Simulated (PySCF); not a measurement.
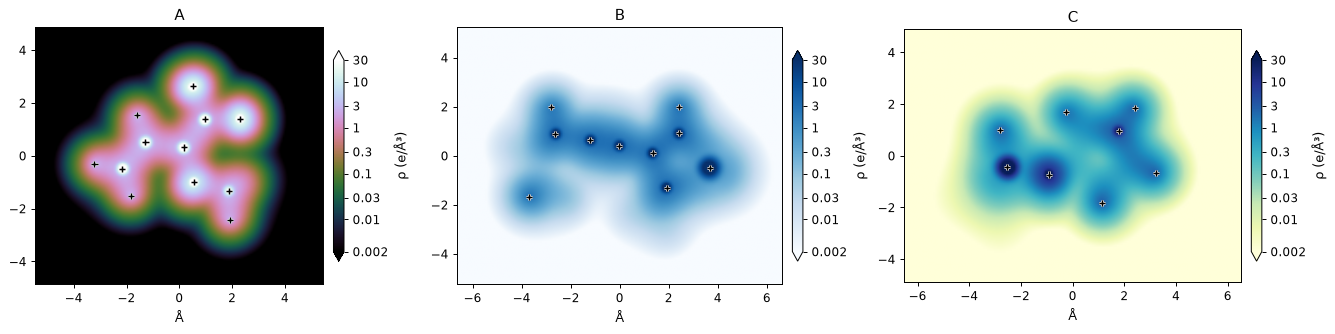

The total electron density of 3 systems, each on a plane through atoms (crosses mark nuclei in the plane).

The calculation used PySCF 2.14.0, PBE0/pcSseg-1, SCF density, gas phase, non-relativistic.

System 1: C$_{9}$H$_{14}$Si (SMILES CCCC#CC1=C[SiH2][C@H]1C), the plane of atoms Si8, C7 and H18. Geometry: GFN2-xTB.

```yaml
atoms:
  - { symbol: C, position_ang: [2.7117, -0.5830, 1.6742] }
  - { symbol: C, position_ang: [2.7918, -1.5892, 0.5335] }
  - { symbol: C, position_ang: [2.4926, -0.9371, -0.8231] }
  - { symbol: C, position_ang: [1.1351, -0.4394, -0.8853] }
  - { symbol: C, position_ang: [-0.0034, -0.0437, -0.9230] }
  - { symbol: C, position_ang: [-1.3150, 0.4436, -0.9238] }
  - { symbol: C, position_ang: [-2.3190, 0.2611, -1.8063] }
  - { symbol: Si, position_ang: [-3.5543, 1.3045, -0.8483] }
  - { symbol: C, position_ang: [-1.9023, 1.3285, 0.1618] }
  - { symbol: C, position_ang: [-1.8810, 0.6906, 1.5419] }
  - { symbol: H, position_ang: [1.7245, -0.1271, 1.7044] }
  - { symbol: H, position_ang: [3.4493, 0.2064, 1.5418] }
  - { symbol: H, position_ang: [2.8975, -1.0706, 2.6286] }
  - { symbol: H, position_ang: [2.0758, -2.3957, 0.7072] }
  - { symbol: H, position_ang: [3.7920, -2.0278, 0.4992] }
  - { symbol: H, position_ang: [3.1818, -0.1025, -0.9879] }
  - { symbol: H, position_ang: [2.6431, -1.6666, -1.6252] }
  - { symbol: H, position_ang: [-2.2759, -0.3122, -2.7190] }
  - { symbol: H, position_ang: [-3.9725, 2.5848, -1.4189] }
  - { symbol: H, position_ang: [-4.6713, 0.6200, -0.1987] }
  - { symbol: H, position_ang: [-1.3865, 2.2916, 0.2082] }
  - { symbol: H, position_ang: [-2.3708, -0.2813, 1.5181] }
  - { symbol: H, position_ang: [-2.3985, 1.3197, 2.2639] }
  - { symbol: H, position_ang: [-0.8565, 0.5454, 1.8861] }
```

System 2: C$_{5}$H$_{15}$NOSi$_{2}$, the plane of atoms O4, Si3 and H14. Geometry: GFN2-xTB.

```xyz
24

N     3.6660    0.6950   -0.8308
Si    3.3818   -0.8184   -0.0496
Si    1.6039   -0.5643    1.3612
O     0.3512   -0.5600    0.3298
C    -1.0214   -0.5103    0.6055
C    -1.4986    0.9299    0.8551
C    -2.0454    1.3910   -0.4928
C    -2.7552    0.1427   -1.0086
C    -1.7994   -0.9932   -0.6355
H     2.8881    1.1726   -1.2572
H     4.4879    0.8098   -1.4021
H     3.2775   -1.9499   -0.9974
H     4.6238   -1.0538    0.6959
H     1.5815    0.6402    2.2134
H     1.4258   -1.6570    2.3351
H    -1.2203   -1.1408    1.4802
H    -2.2947    0.9273    1.6008
H    -0.6797    1.5474    1.2182
H    -1.2211    1.6500   -1.1586
H    -2.7081    2.2508   -0.4045
H    -3.7070    0.0192   -0.4886
H    -2.9520    0.1804   -2.0789
H    -2.3220   -1.9298   -0.4497
H    -1.0743   -1.1589   -1.4333
```

System 3: C$_{5}$H$_{5}$F$_{3}$O (SMILES C=CC(OCF)=C(F)F), the plane of atoms O4, C3 and C7. Geometry: GFN2-xTB.

| atom | x (Å) | y (Å) | z (Å) |
| --- | --- | --- | --- |
| C | 2.1225 | -0.6486 | 0.9432 |
| C | 1.6095 | 0.1796 | 0.0427 |
| C | 0.1758 | 0.3127 | -0.2021 |
| O | -0.6089 | -0.4786 | 0.6025 |
| C | -1.9622 | -0.5852 | 0.3720 |
| F | -2.2073 | -1.1910 | -0.8295 |
| C | -0.2583 | 1.1532 | -1.1478 |
| F | 0.5739 | 1.8862 | -1.8901 |
| F | -1.5142 | 1.4239 | -1.5029 |
| H | 3.1848 | -0.7190 | 1.0943 |
| H | 1.4933 | -1.2767 | 1.5491 |
| H | 2.2385 | 0.8097 | -0.5678 |
| H | -2.3550 | -1.2439 | 1.1549 |
| H | -2.4930 | 0.3773 | 0.3593 |

Question: Match each panel to its system.

Answer: Panel A is system 3, C$_{5}$H$_{5}$F$_{3}$O: the plane holds C, O, F and H. C–C (1.33 Å): ρ is about 2.3 e/Å³ halfway. Panel B is system 1, C$_{9}$H$_{14}$Si: the plane holds C, Si and H. C–C (1.21 Å): ρ at the midpoint is about 2.7 e/Å³. Panel C is system 2, C$_{5}$H$_{15}$NOSi$_{2}$: the plane holds Si, O, C and H. Si–O (1.62 Å): ρ at the midpoint is about 1.2 e/Å³.

Cost: 3 timed runs behind this (PBE0/pcSseg-1 NMR shielding; inputs of 14 to 24 atoms) needed 55 s to 2.4 min of wall time each, on one thread of Arm Neoverse N1. The hosts were shared, so the times are rough.
